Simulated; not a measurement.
Hf5N4: geometry relaxation (part 1 of 2)

Hf5N4 (slab, 9 atoms in the cell), computed with DFT, PBEsol, plane waves, PAW, no spin polarisation.

Figures and captions count atoms from 1; the log counts them from 0 in places.

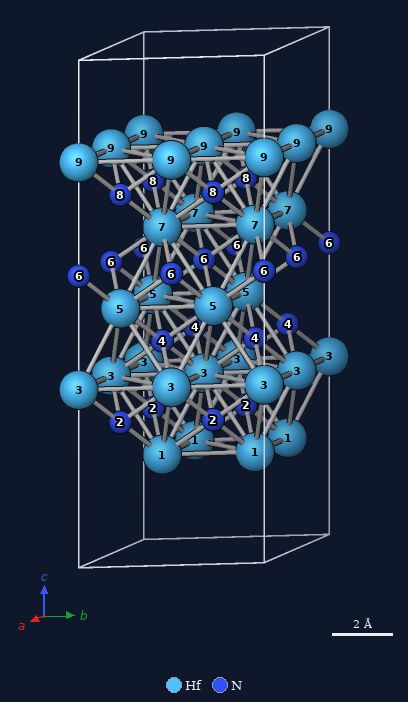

*The starting structure (ball-and-stick view of the 2 × 2 repeat of the cell, with the vacuum cut short, seen slightly off an axis; atoms are numbered from 1 in the order of the input).*

The input
```yaml
crystal:
  lattice:
    - [3.1830776067, 0.0, 0.0]
    - [-1.5915388034, 2.7566260697, 0.0]
    - [0.0, 0.0, 25.3958879309]
  atoms:
    - { symbol: Hf, position: [0.3333333333, 0.6666666667, 0.2953234012] }
    - { symbol: "N", position: [0.6666666667, 0.3333333333, 0.3464925509] }
    - { symbol: Hf, position: [0.0, 0.0, 0.3976617006] }
    - { symbol: "N", position: [0.3333333333, 0.6666666667, 0.4488308503] }
    - { symbol: Hf, position: [0.6666666667, 0.3333333333, 0.5] }
    - { symbol: "N", position: [0.0, 0.0, 0.5511691497] }
    - { symbol: Hf, position: [0.3333333333, 0.6666666667, 0.6023382994] }
    - { symbol: "N", position: [0.6666666667, 0.3333333333, 0.6535074491] }
    - { symbol: Hf, position: [0.0, 0.0, 0.7046765988] }
kpoints:
  mp_grid: { grid: [10, 10, 1] }
hamiltonian:
  xc: pbesol
  pseudopotentials: { kind: paw, source: dft }
scf:
  occupations: { method: gaussian, width: 0.1 }
output:
  forces: true
  eigenvalues: true
relax:
  adjacent_minimum: "off"
  f_tol: 0.02
  max_steps: 60
efield:
  axis: 3
  dipole_correction: true
  ramp_width: 0.04
```

Run on 2 threads of AMD EPYC (Zen 3), 64 GiB of memory available, shared host.

Launched with:
```bash
dft run input.yaml --threads 2 --pin off --max-ram 4096MiB --backend cpu --events-out ev --progress --plain --runs-dir out
```

Output
```
The last accepted step is kept in [file] (removed where the run ends without a failure and the disk answers)
Engine: dft, x86_64-unknown-linux-gnu
Pseudopotentials: kind: paw
Pseudopotential: Hf, paw, valence charge 26, recommended cutoff 520 eV (normal), Hf.paw
Pseudopotential: N, paw, valence charge 5, recommended cutoff 870 eV (normal), N.paw
Functional definition: PBEsol
  exchange = pbesol_x
  correlation = pbesol_c
Crystal: 9 atoms, lattice volume = 222.838 Å³
Basis set: ecut = 870 eV, 13101 PW (Γ), exchange–correlation on 64×64×500 points (8 copies of the dense FFT grid, shifted against one another)
Bands: 90, of which v1, the nominal top of the filled ones, is band 75 counted from 1 (74 counted from 0)
Symmetry: 6 space group operations
k-points: 14 of 100 (time reversal used)
Non-local potential: Hf, projectors of the file, l = 0: 3, l = 1: 3, l = 2: 2, l = 3: 3
Non-local potential: N, projectors of the file, l = 0: 2, l = 1: 2, l = 2: 1, l = 3: 1
PAW form: soft (Blöchl's): semilocal exchange-correlation on the pseudo side does not see the compensation charge
PAW frozen core: Hf, regenerated for the run's functional, and the local potential with it (the file was generated under x = pbe(κ = 0.804, μ = 0.2195149727645171), c = pbe(β = 0.06672455060314922))
PAW frozen core: N, regenerated for the run's functional, and the local potential with it (the file was generated under x = pbe(κ = 0.804, μ = 0.2195149727645171), c = pbe(β = 0.06672455060314922))
PAW one-centre angular grid: Hf, 590 points (default); XC on 64 Gauss nodes
PAW one-centre angular grid: N, 194 points (default); XC on 64 Gauss nodes
Initial density: superposition of atomic densities (neutral atoms: chi_scale 0, normalization atom)
Initial wavefunctions: pseudopotential atomic-orbital guess
Functional: x = pbesol(κ = 0.804, μ = 0.12345679012345678), c = pbesol(β = 0.046)
SCF iter   1: F=—  HF=-79603.722296 eV  |F-HF|=—  |Δ(HF+E_count)|=         —  Δρ=1.02e-1  dr2=6.76e1  ethr=3.10e-3  p=0.000 e·Å  D=2.15e-13 V/Å  ΔV_dip=-0.00 eV  dr2_dipole=1.86e-6  V_vac-E_F(+/−)=6.83/6.83 eV  ⟨swp⟩=6.9  Hψ=5087  notcnv=0  defer=9
efield: sawtooth ramp at fractional position 0.9800 (placed from the atoms, in the widest stretch of the axis that holds none; the zero of the levels goes with the place), width 0.0400; the density the first Hamiltonian is built on has a dipole p = 0.000 e·Å; the dipole correction subtracts the counter field D = 2.15e-13 V/Å, which shifts the + side's vacuum level by -0.00 eV against the − side's; the planar-averaged density in the ramp window peaks in size at 2.6e-7 e/Å³
preconditioner: auto → LDOS  [metal: Δε(μ)=0.040 eV  Ē_g=17.334 eV  σ=0.100 eV  W_gap=0.21  n_scr=74 (ndim 8)  ℏωp=29.4 eV  f_vac=0.451  D(μ)=5.94/eV (n_scr^D=16)  β→1.0]
SCF iter   2: F=—  HF=-79595.861109 eV  |F-HF|=—  |Δ(HF+E_count)|=    7.86e0  Δρ=4.63e-2  dr2=3.99e0  ethr=3.10e-3  p=-0.000 e·Å  D=-3.17e-4 V/Å  ΔV_dip=0.01 eV  dr2_dipole=3.31e-4  V_vac-E_F(+/−)=5.02/5.01 eV  ⟨swp⟩=5.0  Hψ=3110  notcnv=0  defer=118
SCF iter   3: F=—  HF=-79595.305267 eV  |F-HF|=—  |Δ(HF+E_count)|=   5.56e-1  Δρ=1.57e-2  dr2=5.20e-1  ethr=2.66e-3  p=-0.000 e·Å  D=-9.47e-5 V/Å  ΔV_dip=0.00 eV  dr2_dipole=2.19e-5  V_vac-E_F(+/−)=4.84/4.84 eV  ⟨swp⟩=3.6  Hψ=2837  notcnv=0  defer=119
SCF iter   4: F=—  HF=-79594.924639 eV  |F-HF|=—  |Δ(HF+E_count)|=   3.81e-1  Δρ=5.05e-3  dr2=6.09e-2  ethr=3.47e-4  p=-0.000 e·Å  D=-6.52e-5 V/Å  ΔV_dip=0.00 eV  dr2_dipole=2.98e-5  V_vac-E_F(+/−)=4.82/4.82 eV  ⟨swp⟩=3.3  Hψ=3087  notcnv=0  defer=112
SCF iter   5: F=—  HF=-79594.913522 eV  |F-HF|=—  |Δ(HF+E_count)|=   1.11e-2  Δρ=1.28e-3  dr2=7.13e-3  ethr=4.06e-5  p=-0.000 e·Å  D=-3.05e-5 V/Å  ΔV_dip=0.00 eV  dr2_dipole=5.46e-6  V_vac-E_F(+/−)=4.66/4.66 eV  ⟨swp⟩=2.9  Hψ=2455  notcnv=0  defer=112
SCF iter   6: F=—  HF=-79594.913903 eV  |F-HF|=—  |Δ(HF+E_count)|=   3.81e-4  Δρ=4.90e-4  dr2=1.53e-3  ethr=4.75e-6  p=-0.000 e·Å  D=-9.80e-6 V/Å  ΔV_dip=0.00 eV  dr2_dipole=8.62e-7  V_vac-E_F(+/−)=4.61/4.61 eV  ⟨swp⟩=2.0  Hψ=2096  notcnv=0  defer=112
SCF iter   7: F=—  HF=-79594.913795 eV  |F-HF|=—  |Δ(HF+E_count)|=   1.08e-4  Δρ=1.97e-4  dr2=1.55e-4  ethr=1.02e-6  p=-0.000 e·Å  D=-2.57e-6 V/Å  ΔV_dip=0.00 eV  dr2_dipole=4.41e-8  V_vac-E_F(+/−)=4.58/4.58 eV  ⟨swp⟩=2.2  Hψ=2217  notcnv=0  defer=112
SCF iter   8: F=—  HF=-79594.913765 eV  |F-HF|=—  |Δ(HF+E_count)|=   2.99e-5  Δρ=7.64e-5  dr2=3.33e-5  ethr=1.03e-7  p=0.000 e·Å  D=1.11e-6 V/Å  ΔV_dip=-0.00 eV  dr2_dipole=2.59e-9  V_vac-E_F(+/−)=4.57/4.57 eV  ⟨swp⟩=2.7  Hψ=2223  notcnv=0  defer=112
iter 9 did not close the SCF: its close was put off until two iterations running show no level that it waits for move by more than its bar (scf_convergence_deferred on its scf_iter line)
SCF iter   9: F=-79594.913765 eV  HF=-79594.913765 eV  |F-HF|=4.92e-7  |Δ(HF+E_count)|=   8.00e-8  Δρ=3.03e-5  dr2=2.78e-6  ethr=6.67e-9  p=0.000 e·Å  D=2.13e-6 V/Å  ΔV_dip=-0.00 eV  dr2_dipole=1.59e-8  V_vac-E_F(+/−)=4.56/4.56 eV  ⟨swp⟩=17.4  Hψ=8030  notcnv=0
SCF iter  10: F=-79594.913766 eV  HF=-79594.913766 eV  |F-HF|=3.61e-7  |Δ(HF+E_count)|=   1.27e-6  Δρ=1.05e-5  dr2=5.03e-7  ethr=1.85e-9  p=0.000 e·Å  D=8.44e-7 V/Å  ΔV_dip=-0.00 eV  dr2_dipole=2.55e-10  V_vac-E_F(+/−)=4.55/4.55 eV  ⟨swp⟩=4.6  Hψ=5254  notcnv=0
SCF 1 converged in 10 iterations: F = -79594.913766 eV  dr2 = 5.03e-7
  greatest PAW one-centre occupation: 0.995 electrons in one spin orbital (limit 2), on the Hf atom at site 0 (counted from 0), in its partial waves of l = 3
relax step   1: F+E_penalty+E_count = -79594.91376588 eV  Δ(F+E_penalty+E_count) = +0.000e0 eV  max|allowed force component| = 8.681e-1 eV/Å  Δτ_max = 0.0000 Å  (10 SCF iters, dr2 threshold 1.00e-5 eV, accepted)
Initial density: handed on by an earlier stage of this run
Initial wavefunctions: those handed on with the density
iter 1 solved again at ethr=1.28e-4 eV; its pass at ethr=3.10e-3 eV (dr2=1.92e-1 eV) is discarded
SCF iter   1: F=—  HF=-79594.960719 eV  |F-HF|=—  |Δ(HF+E_count)|=         —  Δρ=4.98e-3  dr2=1.93e-1  ethr=1.28e-4  p=0.000 e·Å  D=8.44e-7 V/Å  ΔV_dip=-0.00 eV  dr2_dipole=1.79e-10  V_vac-E_F(+/−)=4.56/4.56 eV  ⟨swp⟩=2.1  Hψ=3747  notcnv=0  defer=104
efield: sawtooth ramp at fractional position 0.9800 (handed on by an earlier solve), width 0.0400; the density the first Hamiltonian is built on has a dipole p = 0.000 e·Å; the dipole correction subtracts the counter field D = 8.44e-7 V/Å, which shifts the + side's vacuum level by -0.00 eV against the − side's; the planar-averaged density in the ramp window peaks in size at 1.1e-6 e/Å³
preconditioner: auto → LDOS  [metal: Δε(μ)=0.076 eV  Ē_g=17.764 eV  σ=0.100 eV  W_gap=0.40  n_scr=74 (ndim 8)  ℏωp=29.4 eV  f_vac=0.460  D(μ)=5.44/eV (n_scr^D=16)  β→1.0]
SCF iter   2: F=—  HF=-79594.939177 eV  |F-HF|=—  |Δ(HF+E_count)|=   2.15e-2  Δρ=1.87e-3  dr2=3.49e-2  ethr=1.28e-4  p=-0.000 e·Å  D=-3.62e-6 V/Å  ΔV_dip=0.00 eV  dr2_dipole=1.37e-7  V_vac-E_F(+/−)=4.52/4.52 eV  ⟨swp⟩=2.0  Hψ=1628  notcnv=0  defer=104
SCF iter   3: F=—  HF=-79594.939009 eV  |F-HF|=—  |Δ(HF+E_count)|=   1.68e-4  Δρ=1.53e-3  dr2=7.80e-3  ethr=2.33e-5  p=0.000 e·Å  D=1.21e-5 V/Å  ΔV_dip=-0.00 eV  dr2_dipole=4.84e-7  V_vac-E_F(+/−)=4.56/4.56 eV  ⟨swp⟩=2.1  Hψ=2350  notcnv=0  defer=104
SCF iter   4: F=—  HF=-79594.936720 eV  |F-HF|=—  |Δ(HF+E_count)|=   2.29e-3  Δρ=5.70e-4  dr2=8.63e-4  ethr=5.20e-6  p=0.000 e·Å  D=1.21e-8 V/Å  ΔV_dip=-0.00 eV  dr2_dipole=2.14e-10  V_vac-E_F(+/−)=4.55/4.55 eV  ⟨swp⟩=2.9  Hψ=2454  notcnv=0  defer=104
SCF iter   5: F=—  HF=-79594.936283 eV  |F-HF|=—  |Δ(HF+E_count)|=   4.37e-4  Δρ=1.28e-4  dr2=1.66e-4  ethr=5.75e-7  p=-0.000 e·Å  D=-4.67e-7 V/Å  ΔV_dip=0.00 eV  dr2_dipole=1.38e-9  V_vac-E_F(+/−)=4.56/4.56 eV  ⟨swp⟩=2.6  Hψ=2262  notcnv=0  defer=104
SCF iter   6: F=-79594.936275 eV  HF=-79594.936278 eV  |F-HF|=2.69e-6  |Δ(HF+E_count)|=   5.51e-6  Δρ=3.57e-5  dr2=4.95e-6  ethr=3.14e-8  p=-0.000 e·Å  D=-9.20e-8 V/Å  ΔV_dip=0.00 eV  dr2_dipole=7.87e-10  V_vac-E_F(+/−)=4.56/4.56 eV  ⟨swp⟩=15.6  Hψ=7176  notcnv=0
SCF 2 converged in 6 iterations: F = -79594.936275 eV  dr2 = 4.95e-6
  greatest PAW one-centre occupation: 0.995 electrons in one spin orbital (limit 2), on the Hf atom at site 8 (counted from 0), in its partial waves of l = 3
relax step   2: F+E_penalty+E_count = -79594.93627484 eV  Δ(F+E_penalty+E_count) = -2.251e-2 eV  max|allowed force component| = 4.334e-1 eV/Å  Δτ_max = 0.0633 Å  (6 SCF iters, dr2 threshold 4.71e-5 eV, accepted)
SCF iter   1: F=—  HF=-79594.964627 eV  |F-HF|=—  |Δ(HF+E_count)|=         —  Δρ=2.27e-3  dr2=3.62e-2  ethr=2.53e-4  p=-0.000 e·Å  D=-9.20e-8 V/Å  ΔV_dip=0.00 eV  dr2_dipole=1.67e-9  V_vac-E_F(+/−)=4.55/4.55 eV  ⟨swp⟩=3.0  Hψ=1996  notcnv=0  defer=110
efield: sawtooth ramp at fractional position 0.9800 (handed on by an earlier solve), width 0.0400; the density the first Hamiltonian is built on has a dipole p = -0.000 e·Å; the dipole correction subtracts the counter field D = -9.20e-8 V/Å, which shifts the + side's vacuum level by +0.00 eV against the − side's; the planar-averaged density in the ramp window peaks in size at 9.7e-7 e/Å³
preconditioner: auto → LDOS  [metal: Δε(μ)=0.064 eV  Ē_g=17.708 eV  σ=0.100 eV  W_gap=0.34  n_scr=74 (ndim 8)  ℏωp=29.4 eV  f_vac=0.456  D(μ)=5.59/eV (n_scr^D=16)  β→1.0]
SCF iter   2: F=—  HF=-79594.960100 eV  |F-HF|=—  |Δ(HF+E_count)|=   4.53e-3  Δρ=9.91e-4  dr2=5.49e-3  ethr=2.42e-5  p=-0.000 e·Å  D=-2.86e-6 V/Å  ΔV_dip=0.00 eV  dr2_dipole=2.15e-8  V_vac-E_F(+/−)=4.57/4.57 eV  ⟨swp⟩=2.0  Hψ=1813  notcnv=0  defer=106
SCF iter   3: F=—  HF=-79594.960100 eV  |F-HF|=—  |Δ(HF+E_count)|=   6.87e-8  Δρ=7.32e-4  dr2=1.60e-3  ethr=3.66e-6  p=-0.000 e·Å  D=-1.24e-6 V/Å  ΔV_dip=0.00 eV  dr2_dipole=1.76e-8  V_vac-E_F(+/−)=4.56/4.56 eV  ⟨swp⟩=2.9  Hψ=2185  notcnv=0  defer=106
SCF iter   4: F=—  HF=-79594.959441 eV  |F-HF|=—  |Δ(HF+E_count)|=   6.59e-4  Δρ=2.04e-4  dr2=2.37e-4  ethr=1.06e-6  p=-0.000 e·Å  D=-4.57e-7 V/Å  ΔV_dip=0.00 eV  dr2_dipole=4.25e-10  V_vac-E_F(+/−)=4.56/4.56 eV  ⟨swp⟩=2.6  Hψ=2206  notcnv=0  defer=106
SCF iter   5: F=—  HF=-79594.959412 eV  |F-HF|=—  |Δ(HF+E_count)|=   2.95e-5  Δρ=8.03e-5  dr2=4.75e-5  ethr=1.58e-7  p=-0.000 e·Å  D=-8.03e-8 V/Å  ΔV_dip=0.00 eV  dr2_dipole=2.08e-10  V_vac-E_F(+/−)=4.56/4.56 eV  ⟨swp⟩=2.4  Hψ=2038  notcnv=0  defer=106
SCF iter   6: F=-79594.959405 eV  HF=-79594.959407 eV  |F-HF|=1.24e-6  |Δ(HF+E_count)|=   5.07e-6  Δρ=1.84e-5  dr2=1.86e-6  ethr=7.82e-9  p=0.000 e·Å  D=1.25e-8 V/Å  ΔV_dip=-0.00 eV  dr2_dipole=9.35e-12  V_vac-E_F(+/−)=4.56/4.56 eV  ⟨swp⟩=15.3  Hψ=7244  notcnv=0
SCF 3 converged in 6 iterations: F = -79594.959405 eV  dr2 = 1.86e-6
relax step   3: F+E_penalty+E_count = -79594.95940543 eV  Δ(F+E_penalty+E_count) = -2.313e-2 eV  max|allowed force component| = 7.948e-2 eV/Å  Δτ_max = 0.0306 Å  (6 SCF iters, dr2 threshold 1.17e-5 eV, accepted)
SCF iter   1: F=—  HF=-79594.960209 eV  |F-HF|=—  |Δ(HF+E_count)|=         —  Δρ=4.87e-4  dr2=7.27e-4  ethr=6.57e-6  p=0.000 e·Å  D=1.24e-8 V/Å  ΔV_dip=-0.00 eV  dr2_dipole=6.54e-14  V_vac-E_F(+/−)=4.55/4.55 eV  ⟨swp⟩=2.0  Hψ=1812  notcnv=0  defer=2
efield: sawtooth ramp at fractional position 0.9800 (handed on by an earlier solve), width 0.0400; the density the first Hamiltonian is built on has a dipole p = 0.000 e·Å; the dipole correction subtracts the counter field D = 1.24e-8 V/Å, which shifts the + side's vacuum level by -0.00 eV against the − side's; the planar-averaged density in the ramp window peaks in size at 1.0e-6 e/Å³
preconditioner: auto → LDOS  [metal: Δε(μ)=0.055 eV  Ē_g=17.720 eV  σ=0.100 eV  W_gap=0.29  n_scr=74 (ndim 8)  ℏωp=29.4 eV  f_vac=0.456  D(μ)=5.45/eV (n_scr^D=16)  β→1.0]
SCF iter   2: F=—  HF=-79594.960012 eV  |F-HF|=—  |Δ(HF+E_count)|=   1.97e-4  Δρ=1.78e-4  dr2=4.57e-5  ethr=4.85e-7  p=-0.000 e·Å  D=-4.97e-7 V/Å  ΔV_dip=0.00 eV  dr2_dipole=4.97e-11  V_vac-E_F(+/−)=4.55/4.55 eV  ⟨swp⟩=2.0  Hψ=2219  notcnv=0  defer=2
SCF iter   3: F=—  HF=-79594.960152 eV  |F-HF|=—  |Δ(HF+E_count)|=   1.40e-4  Δρ=5.56e-5  dr2=8.05e-6  ethr=3.05e-8  p=-0.000 e·Å  D=-1.39e-7 V/Å  ΔV_dip=0.00 eV  dr2_dipole=2.25e-10  V_vac-E_F(+/−)=4.55/4.55 eV  ⟨swp⟩=3.0  Hψ=2854  notcnv=0  defer=2
SCF iter   4: F=—  HF=-79594.960150 eV  |F-HF|=—  |Δ(HF+E_count)|=   2.21e-6  Δρ=2.45e-5  dr2=1.64e-6  ethr=5.37e-9  p=0.000 e·Å  D=2.41e-8 V/Å  ΔV_dip=-0.00 eV  dr2_dipole=3.15e-12  V_vac-E_F(+/−)=4.55/4.55 eV  ⟨swp⟩=2.1  Hψ=2169  notcnv=0  defer=2
SCF iter   5: F=—  HF=-79594.960149 eV  |F-HF|=—  |Δ(HF+E_count)|=   6.52e-7  Δρ=7.11e-6  dr2=1.39e-7  ethr=1.10e-9  p=0.000 e·Å  D=5.55e-8 V/Å  ΔV_dip=-0.00 eV  dr2_dipole=3.15e-11  V_vac-E_F(+/−)=4.55/4.55 eV  ⟨swp⟩=2.2  Hψ=2164  notcnv=0  defer=2
SCF iter   6: F=-79594.960149 eV  HF=-79594.960149 eV  |F-HF|=2.00e-8  |Δ(HF+E_count)|=   3.49e-9  Δρ=2.80e-6  dr2=4.31e-8  ethr=6.67e-11  p=0.000 e·Å  D=6.22e-8 V/Å  ΔV_dip=-0.00 eV  dr2_dipole=4.11e-14  V_vac-E_F(+/−)=4.55/4.55 eV  ⟨swp⟩=13.1  Hψ=6694  notcnv=0
SCF 4 converged in 6 iterations: F = -79594.960149 eV  dr2 = 4.31e-8
relax step   4: F+E_penalty+E_count = -79594.96014935 eV  Δ(F+E_penalty+E_count) = -7.439e-4 eV  max|allowed force component| = 1.561e-2 eV/Å  Δτ_max = 0.0052 Å  (6 SCF iters, accepted)
```

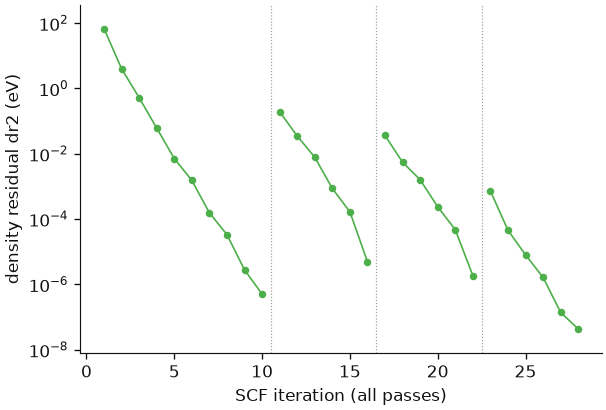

*Convergence of the self-consistent field: density residual dr2 against the SCF iteration. The dotted lines part the SCF passes of the relaxation: geometry steps, rejected trials and re-solves on a re-selected basis.*

The passes take 10, 6, 6 and 6 iterations.

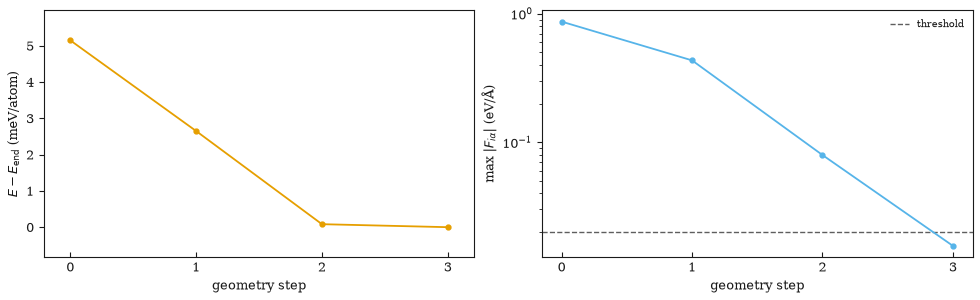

*Progress of the relaxation, step by step (the first geometry is step 0 here and step 1 in the log).*

Timing: the run behind this (9 atoms in its input) needed 2.7 min of wall time on 2 threads of AMD EPYC 7R13 (Zen 3). The machine was shared with other jobs. The program was a development build.
